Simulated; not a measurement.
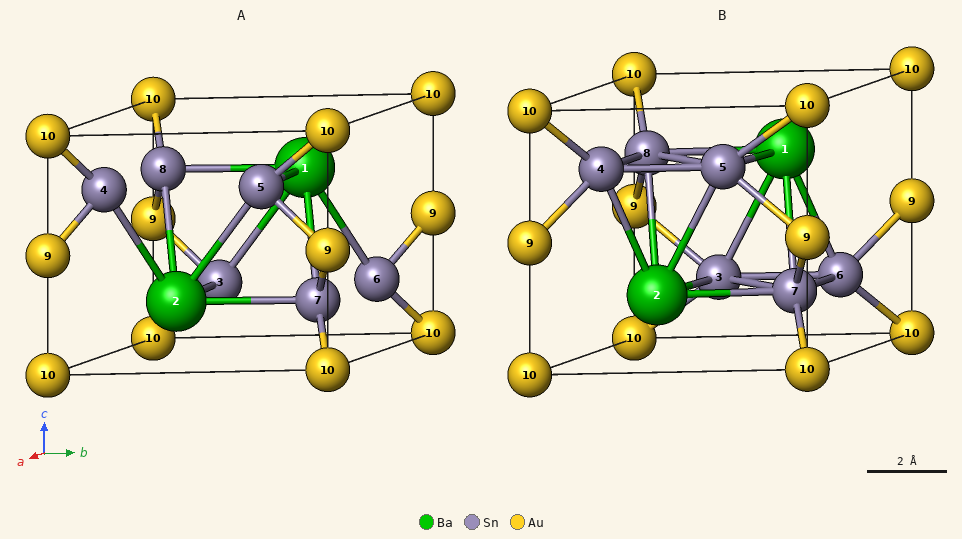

Two geometries of crystalline BaSn3Au (built on the hexagonal perovskite (2H) type) (coarse preliminary run), drawn at one scale. One is the start of a relaxation, the other its converged end. A ball-and-stick model of the cell of the calculation, seen slightly off an axis.

Method: DFT PBE, scalar-relativistic, plane waves, PAW. Settings: plane-wave cutoff 420 eV; k-point mesh 3 × 3 × 4; occupations gaussian; smearing width 0.1 eV; no spin polarisation; cell and atoms relaxed; force threshold 0.04 eV/Å; at most 70 steps.

Question: Which of the two is the end point?

Answer: Structure B is the relaxed one. Case: hexagonal perovskite (2H) type (P6_3/mmc, No. 194). The energy falls by 1080 meV per atom in 6 accepted moves (7 points after the start). The largest force component goes from 8.1 to 0.019 eV/Å. Pressure: 29.95 GPa at the start and −0.05 GPa at the end. The SCF was repeated once at an unchanged geometry on a basis and grid sized afresh for the cell, which shifted the energy by 0.6 meV per atom at most. The largest moves relative to the cell, 0.51 Å, are those of Sn3, Sn4, Sn5, Sn6, Sn7 and Sn8. Sn5 goes along [−1 −2 0]. Au and Ba stay in place. The drawn cell changes as follows: a = b 7.233 → 7.176 Å (−0.8 %), c 6.180 → 6.821 Å (+10.4 %); the volume changes by +8.6 %. Some distances before and after: Sn3–Sn6 4.065 → 3.143 Å, Sn3–Au10 2.394 → 2.886 Å, Ba1–Sn4 3.626 → 3.597 Å, Ba1–Sn3 3.880 → 3.863 Å. Among the angles between lasting bonds that change: Ba1–Sn6–Ba1 105.6° → 124.0°, Ba1–Sn6–Au9 167.4° → 154.2°, Au9–Sn6–Au10 80.4° → 72.4°. The space group stays P6_3/mmc (No. 194).

Timing: the PBE cell relaxation behind this (10 atoms in its input) took 2 min on one thread of Arm Neoverse V2, with a peak memory of 0.64 GiB. Command: `dft run input.yaml --threads 1 --pin off --max-ram 2560MiB --backend cpu --events-out ev --progress --plain --runs-dir out`. The host was shared with other jobs. The program was a development build.
